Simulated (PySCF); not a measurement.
C$_{5}$H$_{8}$NP (SMILES Cc1cn(C)cp1)

```xyz
15

C     2.6548   -0.0821   -0.0169
C     1.2189    0.3134   -0.1399
C     0.1664   -0.4932    0.1795
N    -1.0480    0.0817   -0.0141
C    -2.2866   -0.5941    0.2612
C    -0.9565    1.3421   -0.4867
P     0.6530    1.8905   -0.7201
H     3.1798    0.5881    0.6626
H     2.7385   -1.0991    0.3620
H     3.1518   -0.0277   -0.9848
H     0.2162   -1.5007    0.5554
H    -2.3740   -1.4967   -0.3489
H    -3.1210    0.0667    0.0330
H    -2.3405   -0.8799    1.3146
H    -1.8571    1.8989   -0.6787
```

Geometry: GFN2-xTB.

Level of theory: PBE0/pcSseg-1, SCF density, gas phase, non-relativistic (PySCF 2.14.0).

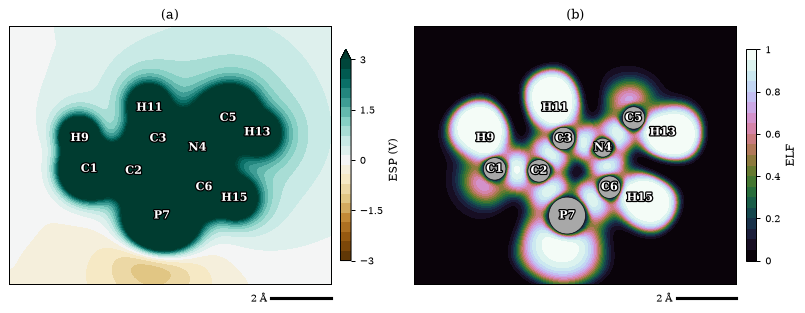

Figure 1. (a) electrostatic potential; (b) electron localisation function on the plane of atoms P7, C6 and H15. Grey discs cover the atomic cores in the ELF map.

Describe what can be read from this map.

Answer.
- The plane passes through C, N, P and H nuclei.
- C–N (1.35 Å): the ELF peaks at about 0.90 between the atoms; a covalent bond.
- C–C (1.36 Å): the ELF peaks at about 0.95 between the atoms (a covalent bond).
- C–P (1.72 Å): the ELF peaks at about 0.95 between the atoms (a covalent bond).
- C–H (1.08 Å): the ELF climbs to about 1 towards the hydrogen, as it does in any bond to H (an ordinary covalent bond to hydrogen).
- C–N (1.44 Å): the ELF peaks at about 0.95 between the atoms, as expected for localised, covalent bonding.
- The ELF also peaks beside P7, away from the bonds: lone-pair regions.
- In this plane, outside the dense part of the molecule, the potential is most negative (−1.2 V) near P7.

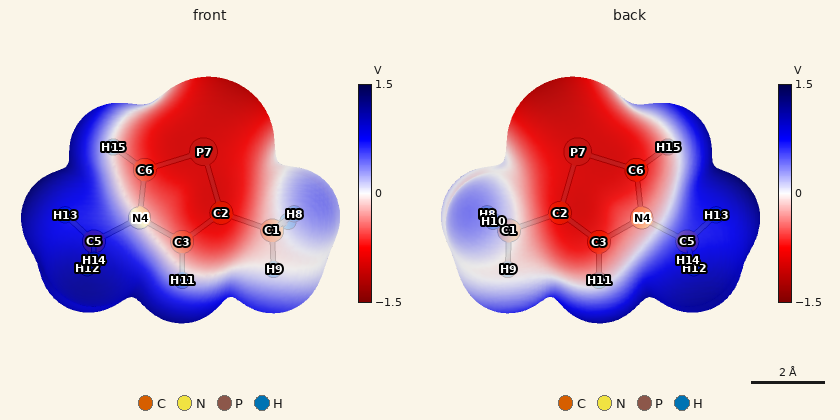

Figure 2. The electrostatic potential painted on the density surface at 0.002 e/bohr³, seen from the front and from behind; the colour scale runs from red (negative) to blue (positive).

Where is the surface potential most negative and most positive?

Answer. The most negative region (about −1.1 V) lies over P7, the most positive (about +1.3 V) over H13.

What dipole moment does the calculation give?

Answer. Its dipole moment is 3.73 D.

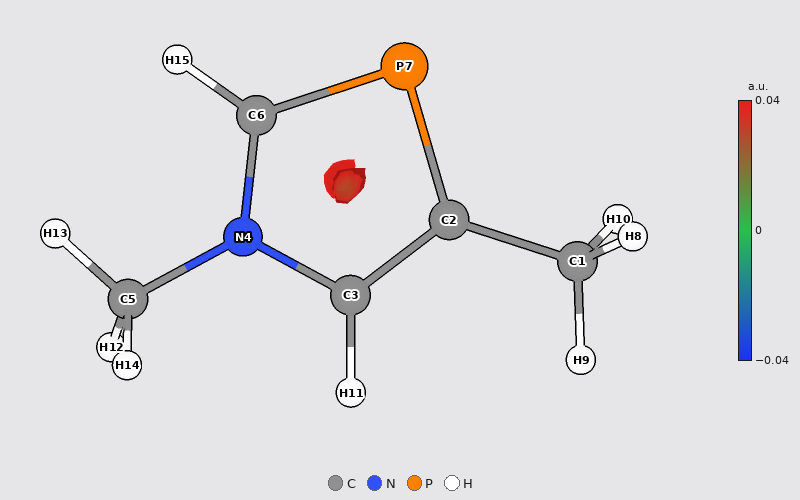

Figure 3. Non-covalent interaction (NCI) plot: the surface where the reduced density gradient is 0.5, for densities under 0.05 a.u., coloured by sign(λ₂)ρ; seen across its widest extent.

Identify the weak interactions.

Answer. Inside the ring or cage of C2, C3, N4, C6 and P7: steric crowding (red).

Time and hardware: the PBE0/pcSseg-1 NMR shielding run behind this (15 atoms in its input) needed 72 s (wall time) on one thread (processor not recorded).
